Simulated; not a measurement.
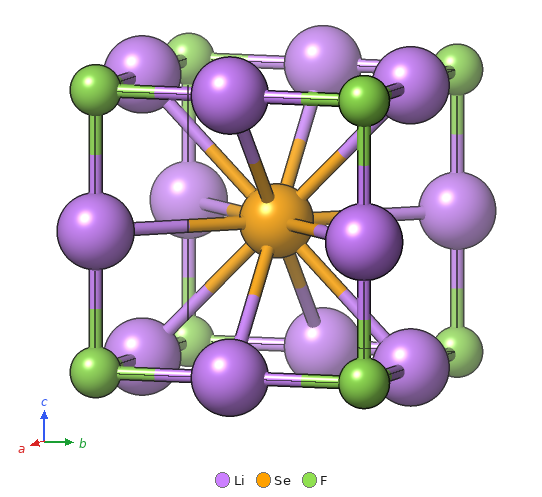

We look at a ball-and-stick model of the crystal slightly off an axis. The wireframe shows the conventional unit cell.

Li3SeF, cubic antiperovskite, space group Pm-3m (No. 221), a = 3.997 Å, b = 3.997 Å, c = 3.997 Å, α = 90.00°, β = 90.00°, γ = 90.00°. It goes back to a structure type filled with these elements by a generator (whether the compound takes this form wasn't checked). Earlier steps of the study may have refined or changed the cell and positions. An electronic-structure calculation with the program was run on it.

This one geometry was computed with an electronic-structure code (DFT, plane waves, PAW) at three levels of theory: HSE06, PBE and r2SCAN.

Question: How does the band gap change with the level of theory?

Answer: PBE: a gap of 3.74 eV, indirect; r2SCAN: a gap of 4.58 eV, indirect; HSE06: a gap of 4.82 eV, indirect.

Question: Collect the results in a table.

Answer:
| level | cutoff (eV) | k-mesh of the run's cell | gap (eV) | pressure (GPa) |
| --- | --- | --- | --- | --- |
| HSE06 | 420 | 4×4×4 | 4.82 | -1.3 |
| PBE | 420 | 6×6×6 | 3.74 | 0.0 |
| r2SCAN | 500 | 6×6×6 | 4.58 | -1.3 |

Gaps are taken on the k-mesh, the band path or extra points of each run.

Wall time of the runs with 5 atoms in the input: PBE single point, 27 s; r2SCAN single point, 44 s; HSE06 single point, 4.4 min. They ran on one thread of Arm Neoverse V1. Each time covers all that its run computed. The hosts were shared with other jobs. The program was a development build.
